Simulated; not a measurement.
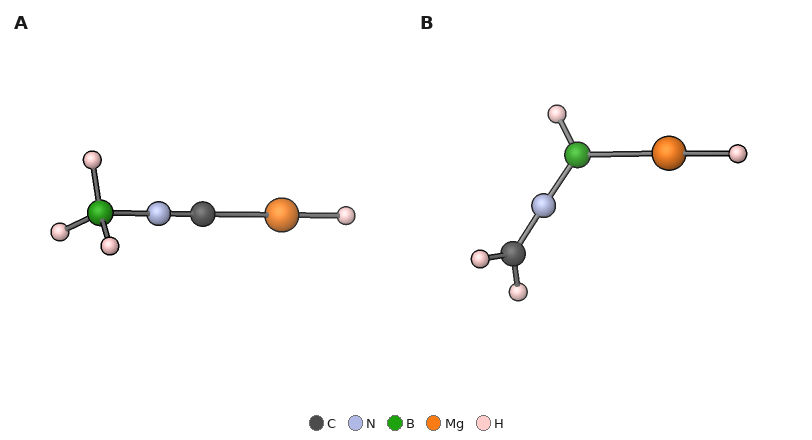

2 stationary structures of one formula. Geometries: PBE0-D4/def2-TZVP. Electronic energies: RHF-CCSD(T) (frozen core)/def2-TZVPP, without zero-point energy. No frequency run is at hand to confirm each as a minimum. Each is one conformer, not always the lowest.

Question: Which structure is the most stable?

Answer: A is lowest; B lies 12.3 kcal/mol above it (Cs).

Give E(B) − E(A) in kcal/mol at these levels too: PBE-D4/def2-TZVPP; PBE0-D4/def2-TZVPP; ωB97M-V/def2-TZVPP; PBE0-D4/def2-TZVP; B3LYP-D4/def2-TZVPP; RHF-CCSD(T) (frozen core)/def2-TZVPP; r2SCAN-D4/def2-TZVPP.

```tsv
level	E(B) − E(A) (kcal/mol)
PBE-D4/def2-TZVPP	+3.5
PBE0-D4/def2-TZVPP	+4.6
ωB97M-V/def2-TZVPP	+9.8
PBE0-D4/def2-TZVP	+4.8
B3LYP-D4/def2-TZVPP	+6.9
RHF-CCSD(T) (frozen core)/def2-TZVPP	+12.3
r2SCAN-D4/def2-TZVPP	+7.1
```

Timing: 14 timed runs behind this (inputs of 8 atoms) took 1.6 to 40 s of wall time each (median 2.7 s), on 2 threads of Intel Xeon Platinum 8375C. The hosts were shared, and the program was a development build.
